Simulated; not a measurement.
**Atomic calculation for Kr⁺**

- system: the krypton ion Kr⁺ in the configuration [Ar] 3d10 4s2 4p5 (4p: 2.75 up, 2.25 down).
- method: scalar-relativistic Kohn-Sham, r2SCAN, spin-polarised, spherical densities, finite nucleus (the in-house radial solver)

**Log**
```
1s      1   1.0000        -522.08314929
2s      1   1.0000         -69.49615270
2p      1   3.0000         -61.41651187
3s      1   1.0000         -10.38043051
3p      1   3.0000          -7.77679338
3d      1   5.0000          -3.48587556
4s      1   1.0000          -1.29362397
4p      1   2.7500          -0.74344397
1s      2   1.0000        -522.08092770
2s      2   1.0000         -69.49571734
2p      2   3.0000         -61.41484887
3s      2   1.0000         -10.37853391
3p      2   3.0000          -7.77448158
3d      2   5.0000          -3.48282741
4s      2   1.0000          -1.27234119
4p      2   2.2500          -0.72356149
Etot -2790.1904543955457
Ekin 2854.123351775064
Encl -6714.954110897415
Eh 1167.1591623001873
Exc -96.5188575733812
err 8.390690250440873e-07
it 12
```

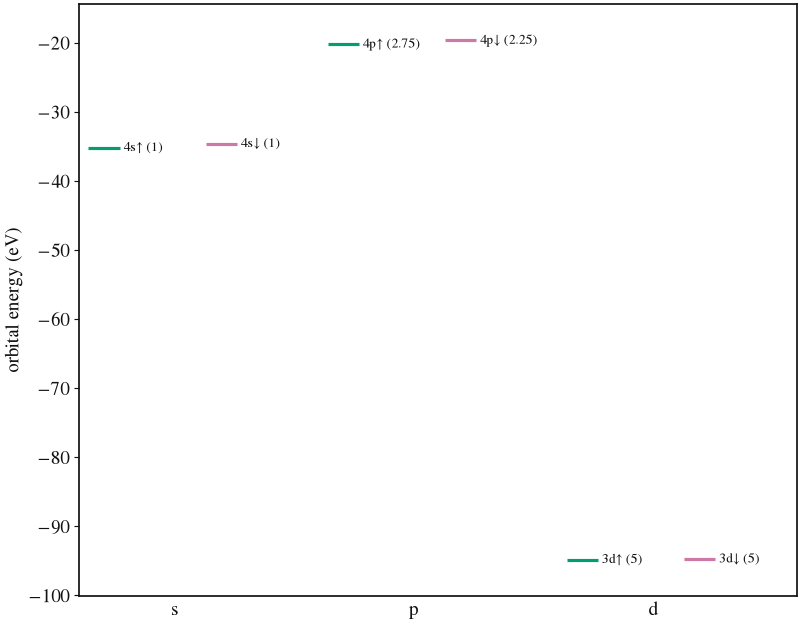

**Figure 1.** The outer levels are drawn (occupations in brackets, up spins at the left of each column and down spins at the right). The highest occupied level is 4p down at −19.7 eV. From the top down the occupied levels run 4p down (−19.7 eV), 4p up (−20.2 eV), 4s down (−34.6 eV), 4s up (−35.2 eV), 3d down (−94.8 eV), 3d up (−94.9 eV). The largest exchange splitting (down less up) among the shells drawn in both spins is that of 4s, 0.579 eV.

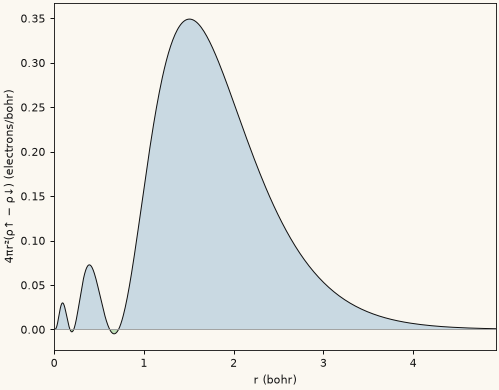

**Figure 2.** The radial spin density. The curve integrates to 0.5 unpaired electrons, held by 4p (+0.5). Its largest value, 0.349 electrons/bohr, lies near r = 1.5 bohr. Regions of the opposite sign are negligible.

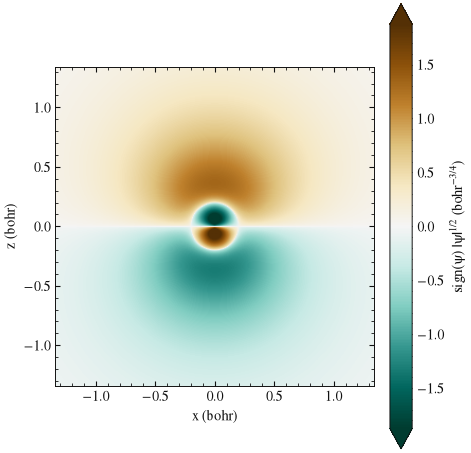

**Figure 3.** One occupied orbital of down spin is shown. In the xz plane through the nucleus, the colour gives the signed square root of ψ. The radial function comes from the spherical calculation and is multiplied by a real spherical harmonic; the overall sign is chosen so that the largest lobe of P(r) is positive; at the scalar-relativistic level it is the large component. It is 3p(z) of down spin. It has the nodal plane xy and 1 radial node, at r = 0.200 bohr. The outermost maximum of P² lies at 0.463 bohr, ⟨r⟩ = 0.540 bohr, 90 % of the charge lies within 0.822 bohr, and the eigenvalue is −211.6 eV, with 3 electrons in the shell for this spin.

**Input**
```
Z 36
configuration [Ar] 3d10 4s2 4p2.75 4p2.25
relativity scalar-relativistic
functional r2scan,r2scan
spin polarised
nucleus finite rms 4.1884 fm
c 137.035999084
```

Energies in input and log are in hartree, lengths in bohr (the nuclear radius in fm).

**Summary**

| quantity | value |
| --- | --- |
| outcome | converged |
| total energy | −2790.1905 hartree |
| kinetic energy | 2854.1234 hartree |
| electron–nucleus energy | −6714.9541 hartree |
| Hartree energy | 1167.1592 hartree |
| exchange–correlation energy | −96.518858 hartree |
| radius at density 0.001 e/bohr³ | 3.71 bohr |
| SCF iterations | 12 |
| hardware | 1 CPU thread, shared host |

Time and hardware: the run behind this took 0.16 s of wall time on one thread (processor not recorded).
